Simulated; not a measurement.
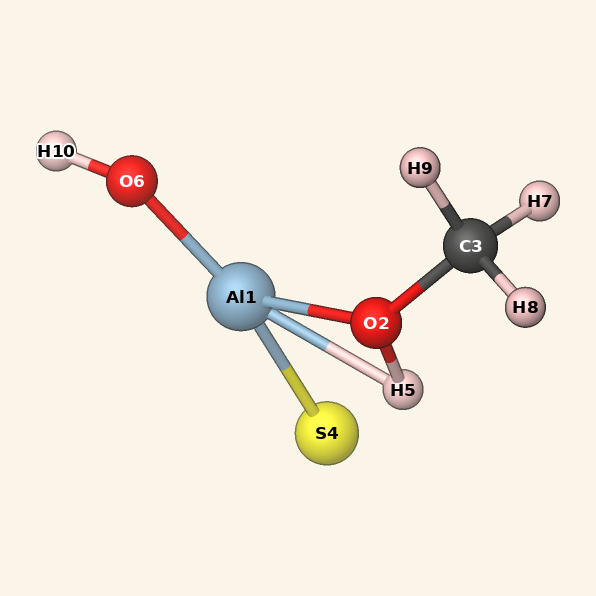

(Drawn from a calculation with the program.)

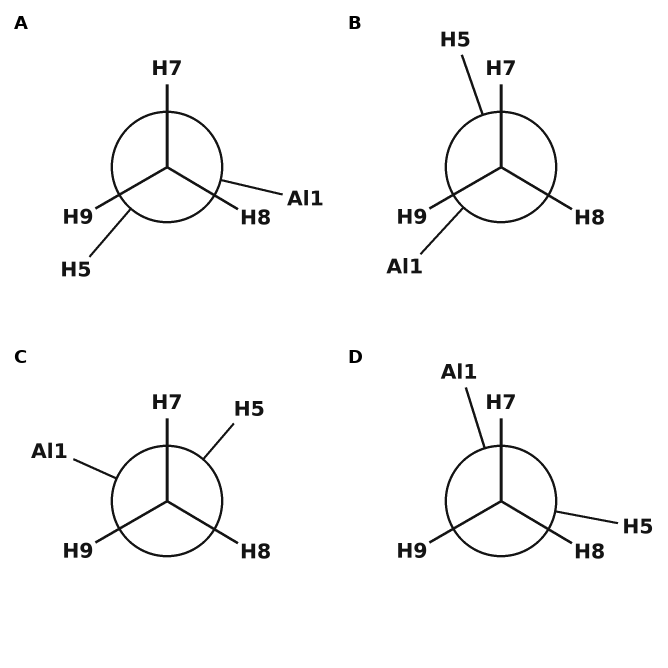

Depth is shown by fading: the farther an atom, the more it takes the colour of the background. Bonds that would overlap in a projection are set slightly apart. Geometry: start.

Question: Which Newman projection shows the view along C3–O2, with C3 in front?

Answer: C. The torsion angle H7–C3–O2–Al1 is −66°, synclinal (gauche).

The PBE0-D4/def2-SVP run behind this (10 atoms in its input) took 2.5 min on 4 threads of Intel Xeon at 2.5 GHz. The host was shared, and the program was a development build.
